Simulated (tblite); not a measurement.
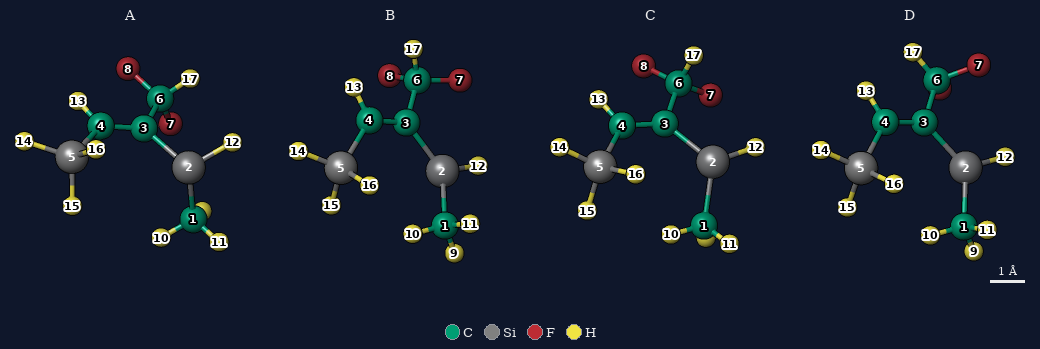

4 geometries from one relaxation of C$_{4}$H$_{9}$F$_{2}$Si$_{2}$ (multiplicity 2), in shuffled order. Style: ball-and-stick. Shown from a free direction.

Computed with tblite 0.8.0, GFN2-xTB geometry optimisation, gas phase. 

Order the frames from highest to lowest energy.

Answer. A, C, B, D. They are steps 0, 80, 132, 204, at +9.97 kcal/mol, +3.35 kcal/mol, +1.01 kcal/mol relative to the last. The atom that moves furthest after the best rigid fit is F7 (2.47 Å). By element the largest moves are F 2.47 Å, H 2.02 Å, Si 1.14 Å, C 0.71 Å. Some distances before and after: C1–Si2 1.847 → 1.888 Å, Si2–H12 1.493 → 1.456 Å, Si2–C3 1.850 → 1.826 Å, C4–Si5 1.837 → 1.861 Å. Bond angles that change, for instance: C1–Si2–C3 112.9° → 127.0°, C3–Si2–H12 108.4° → 117.0°, Si5–C4–H13 110.3° → 116.0°. Among other motions, groups turn about C3–C6 by about 125°. Over 204 geometry steps the energy falls by 9.97 kcal/mol.

Timing: the GFN2-xTB geometry optimisation behind this (17 atoms in its input) needed 1.3 s of wall time on one thread of AMD EPYC 9R45, with a peak memory of 0.19 GiB. The host was shared, so the time is rough.
